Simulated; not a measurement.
C$_{3}$H$_{6}$OZn (SMILES C=[C](C)[Zn][OH])

Input file:

```
crystal:
  periodic: [false, false, false]
  atoms:
    - {symbol: C, position_ang: [0.629854, 1.502045, 0.010327]}
    - {symbol: C, position_ang: [0.170206, 0.262415, 0.182172]}
    - {symbol: C, position_ang: [0.586474, -0.548994, 1.372438]}
    - {symbol: Zn, position_ang: [-1.028885, -0.460188, -1.127945]}
    - {symbol: O, position_ang: [-2.225521, -1.074666, -2.290315]}
    - {symbol: H, position_ang: [1.315485, 1.955103, 0.728319]}
    - {symbol: H, position_ang: [0.355985, 2.125950, -0.834755]}
    - {symbol: H, position_ang: [-0.277336, -0.846328, 1.975361]}
    - {symbol: H, position_ang: [1.084130, -1.476011, 1.070322]}
    - {symbol: H, position_ang: [1.273461, 0.008841, 2.017795]}
    - {symbol: H, position_ang: [-1.883842, -1.448168, -3.103729]}
basis:
  gaussian: {orbitals: def2-TZVPP}
hamiltonian: {xc: pbe0, dispersion: d4}
output: {orbitals: {seedname: orbitals}}
```

Run with:

```sh
dft run in.yaml --threads 4 --pin off --events-out ev --progress --plain --max-ram 10444MiB
```

Geometry: PBE0-D4/def2-TZVP.

Theory: RKS PBE0-D4/def2-TZVPP.

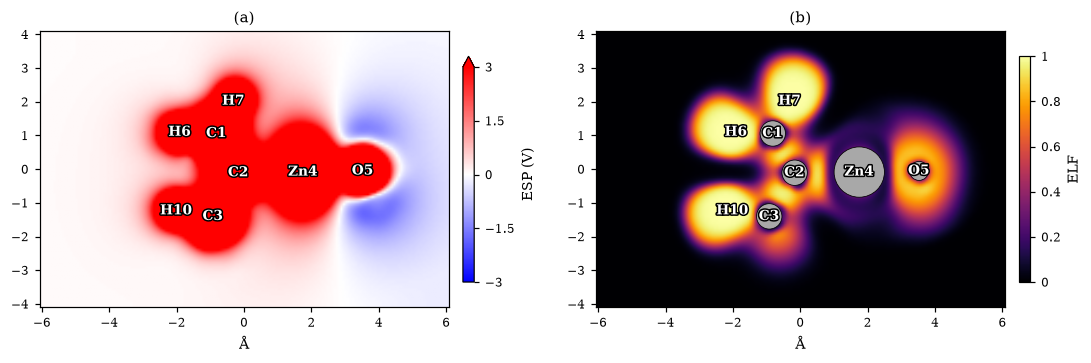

Figure 1. (a) electrostatic potential; (b) ELF on the plane of atoms C1, C2 and C3. Grey discs cover the atomic cores in the ELF map.

What do the fields say about this system?

Atoms in the plane: C, Zn, O and H.
C–C (1.33 Å): the ELF peaks at about 0.95 between the atoms (a multiple bond).
Zn–O (1.78 Å): the ELF peaks at about 0.85 in the valence shell of O, 0.6 Å from its nucleus, and is about 0.20 at the midpoint.
C–Zn (1.92 Å): the ELF peaks at about 0.90 in the valence shell of C, 0.7 Å from its nucleus, and is about 0.45 at the midpoint.
C–C (1.50 Å): the ELF peaks at about 0.95 between the atoms (a covalent bond).
C–H (1.09 Å): the ELF climbs to about 1 towards the hydrogen, as it does in any bond to H: an ordinary covalent bond to hydrogen.
The ELF also peaks beside O5, away from the bonds: lone-pair regions.
In this plane, outside the dense part of the molecule, the potential is most negative (−1.8 V) near O5.

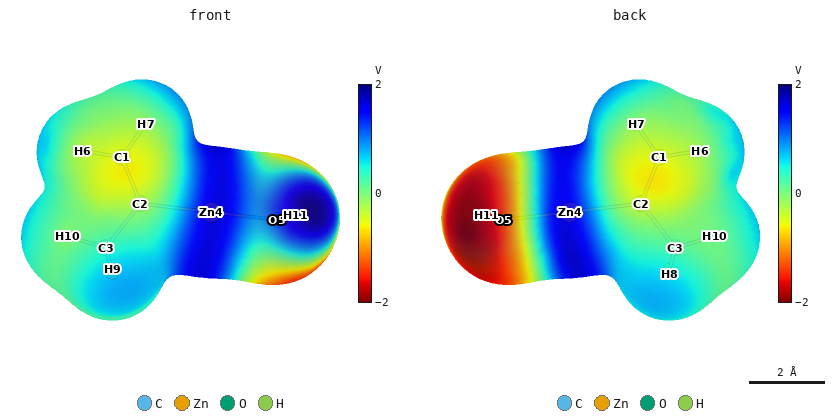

Figure 2. The electrostatic potential painted on the density surface at 0.002 e/bohr³, seen from the front and from behind; the colour scale runs from red (negative) to blue (positive).

Describe the electrostatic potential map.

The most negative region (about −2.0 V) lies over O5, the most positive (about +1.9 V) over H11. O5 is a likely acceptor of a hydrogen bond.

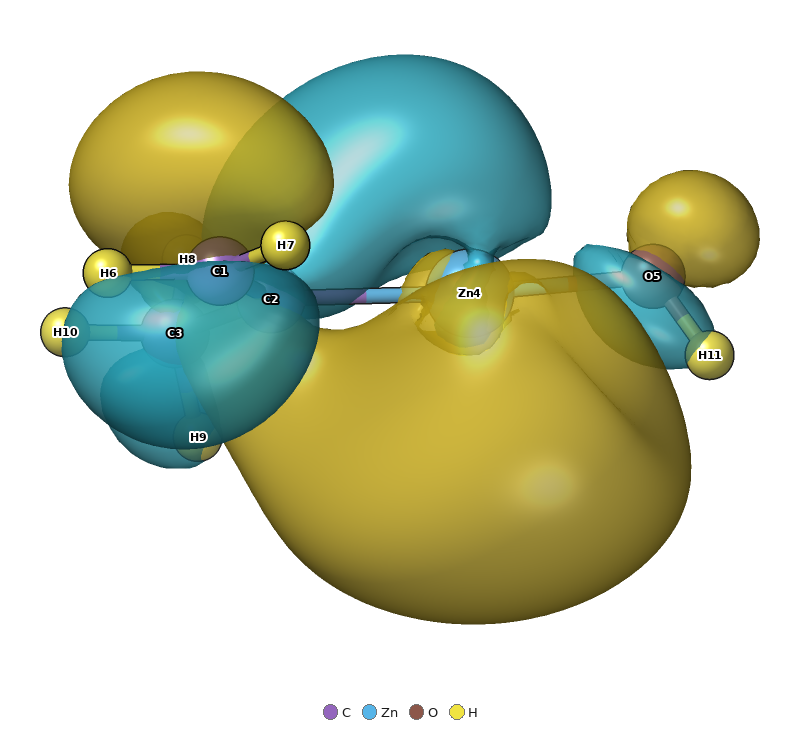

Figure 3. The LUMO at ±0.06 Å⁻³ᐟ² (yellow and cyan are the two phases), seen from one side.

Describe this orbital and give its energy.

It lies mainly on Zn4 (about 45 %), C1 (about 20 %) and C2 (about 15 %). Its energy is −0.50 eV.

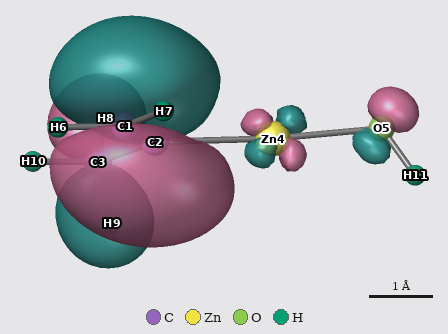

Figure 4. The HOMO at ±0.08 Å⁻³ᐟ² (teal and pink are the two phases), seen from one side.

Describe this orbital and give its energy.

By Hirshfeld shares it lies mainly on C1 (about 40 %), C2 (about 35 %) and C3 (about 5 %); π-bonding across C1–C2. Its energy is −7.49 eV.

Run time: the PBE0-D4/def2-TZVPP single point behind this (11 atoms in its input) took 3.2 s of wall time on 4 threads of Arm Neoverse V2. The host was shared with other jobs. The program was a development build.
